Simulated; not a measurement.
# ZrC/ZnO/ZrC, plane by plane

A film of ZnO between ZrC on both sides, with empty space beyond the electrodes. The atoms were relaxed with PBE.

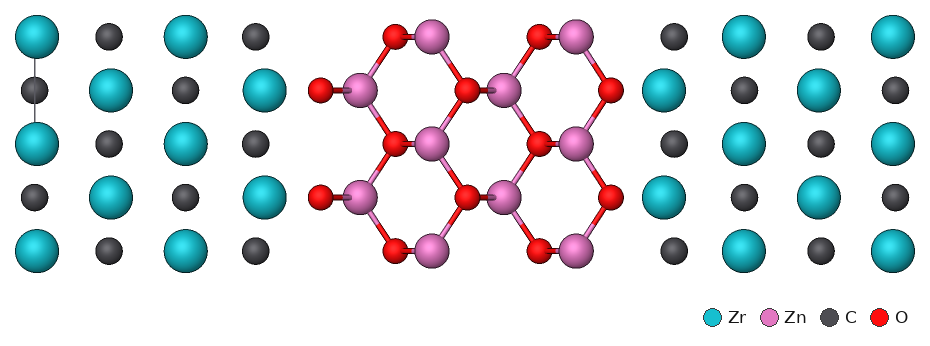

ZnO has the zinc-blende structure here. Left to right the picture shows four planes of ZrC, nine planes that each hold Zn or O, and four planes of ZrC. From its first to its last plane the ZnO film measures 9.02 Å. Next to it the electrodes' nearest planes stand 1.88 Å away on the left and 1.81 Å on the right. To share one net in the plane, the materials are stretched (+) or compressed (−) along the interface: ZnO by +1.7 %.

```
plane         atoms  distance to the next (Å)
    1  1 C and 1 Zr                      2.31
    2  1 C and 1 Zr                      2.35
    3  1 C and 1 Zr                      2.32
    4  1 C and 1 Zr                      1.88
    5           1 O                      1.23
    6          1 Zn                      1.09
    7           1 O                      1.14
    8          1 Zn                      1.10
    9           1 O                      1.14
   10          1 Zn                      1.10
   11           1 O                      1.14
   12          1 Zn                      1.08
   13           1 O                      1.81
   14  1 C and 1 Zr                      2.33
   15  1 C and 1 Zr                      2.35
   16  1 C and 1 Zr                      2.31
   17  1 C and 1 Zr
```

Run time: 4.8 min on 4 threads of Arm Neoverse V1, shared host (relaxation of atoms, PBE, Zr8Zn4C8O5, 25 atoms, k-mesh 8×8×1, cutoff 420 eV).
